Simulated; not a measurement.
Structure (in its standard cell), coordinates from a relaxation with DFT LDA, scalar-relativistic, plane waves, PAW:

Space group Cmce (No. 64). a = 7.134 Å, b = 4.316 Å, c = 9.538 Å, α = 90.00°, β = 90.00°, γ = 90.00°
```csv
atom,site,symmetry,x,y,z
I,8f,m..,0.5000,0.6788,0.1231
```

Question: What does the kinematic electron diffraction pattern along [110] look like at 200 kV (B = 1 Å²)?

Answer: The spots form a rectangular net whose two shortest vectors correspond to d = 9.54 Å and 3.69 Å, 90.0° apart. They are 0 0 1 (itself extinct) and -1 1 0 (itself extinct). The pattern has symmetry 2mm. A glide plane extinguishes reflections such as 1 -1 0, 3 -3 0; a screw axis and a glide plane both extinguish reflections such as 0 0 1, 0 0 3, 0 0 5; reflections such as 0 0 2, 1 -1 -4, 1 -1 4 are allowed by the space group alone, but for these atoms absent or too weak to see.

Strongest reflections with d > 1.12 Å, one of each family (|F|² from tabulated Gaussian fits of the electron scattering factors, times a small damping for the curvature of the Ewald sphere):

```json
{"hkl": "1 -1 2", "d (Å)": "2.920", "I (strongest = 100)": "100"}
{"hkl": "0 0 4", "d (Å)": "2.384", "I (strongest = 100)": "88"}
{"hkl": "1 -1 6", "d (Å)": "1.460", "I (strongest = 100)": "23"}
{"hkl": "2 -2 0", "d (Å)": "1.846", "I (strongest = 100)": "20"}
{"hkl": "0 0 8", "d (Å)": "1.192", "I (strongest = 100)": "15"}
{"hkl": "1 -1 1", "d (Å)": "3.444", "I (strongest = 100)": "15"}
```

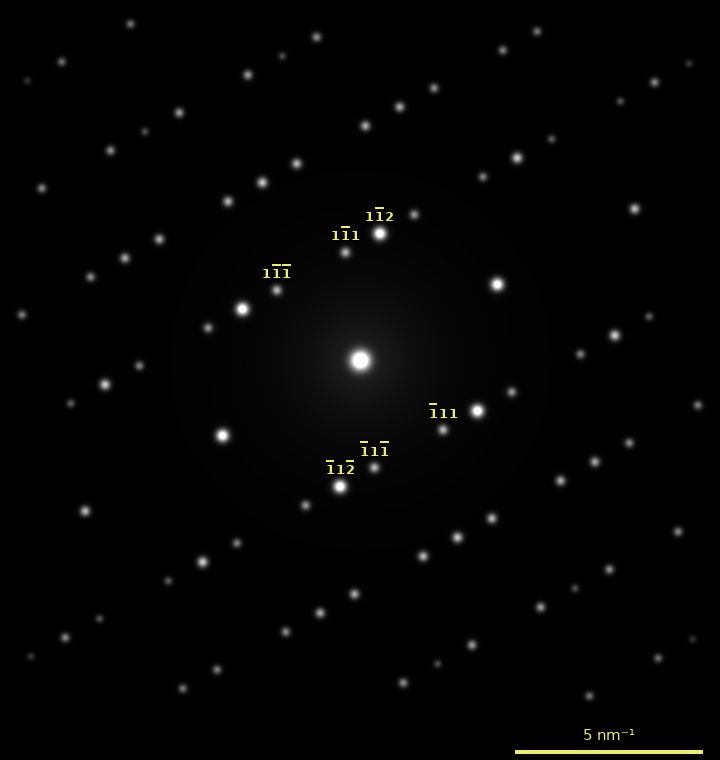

Calculated pattern, seen from the source side with [110] pointing towards the source.

Timing: the LDA cell relaxation behind this (4 atoms in its input) needed 34 s of wall time on 4 threads (processor not recorded). The program was a development build.
